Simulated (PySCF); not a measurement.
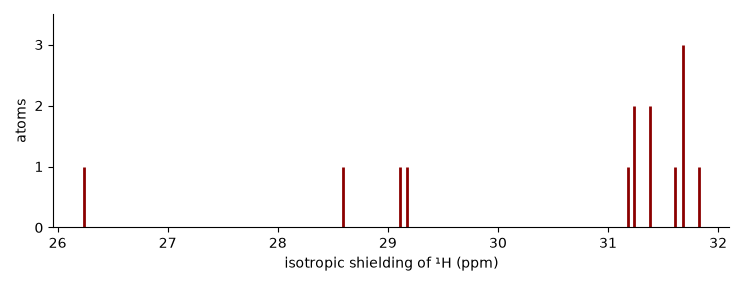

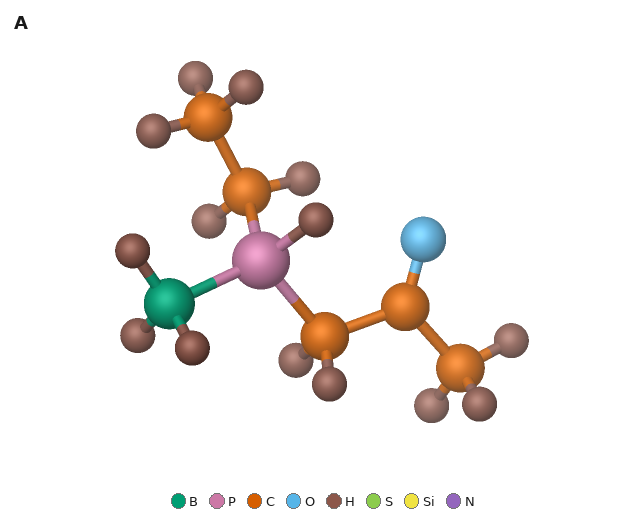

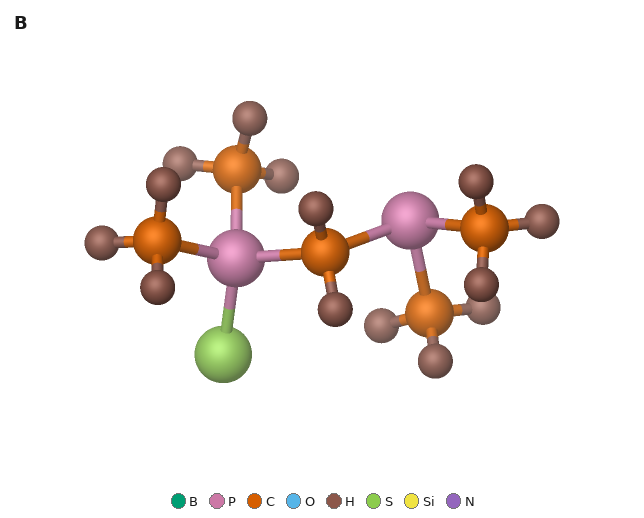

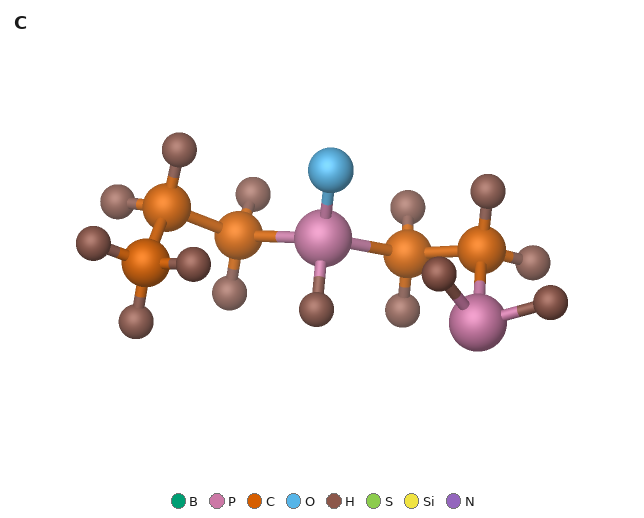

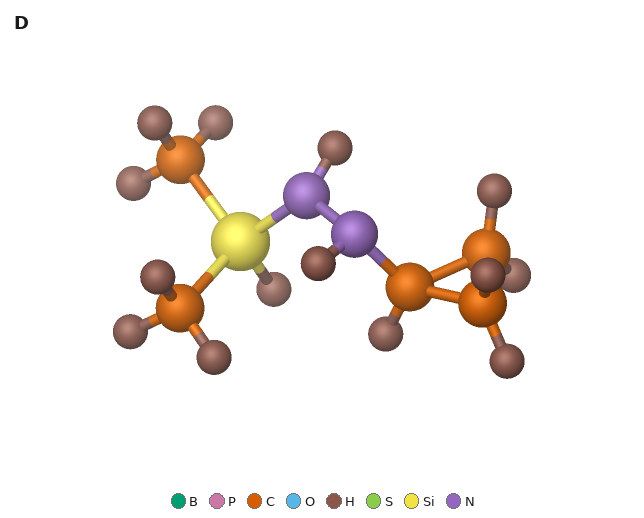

The sticks are computed shieldings of one of the molecules, for one fixed geometry (GFN2-xTB) with near-equal lines merged to their mean. Low shielding means a high chemical shift. Method: GIAO PBE0/pcSseg-1 NMR shielding, non-relativistic, gas phase (PySCF 2.14.0).

Question: Which molecule gives this pattern?

Answer: D, `C[SiH](C)NNC1CC1`. Its 14 H atoms give lines at 26.24, 28.59, 29.11, 29.17, 31.18, 31.24 (2 atoms), 31.38 (2 atoms), 31.61, 31.68 (3 atoms), 31.82 ppm.

The geometry is semi-empirical. Around B, P, Si such bond lengths and angles can be off by a tenth of an ångström or more and by several degrees, and values that hang on the shape move with them.

Run times: 4 timed runs behind this (PBE0/pcSseg-1 NMR shielding; inputs of 22 atoms) needed 1.9 to 2.9 min of wall time each, on one thread (processor not recorded).
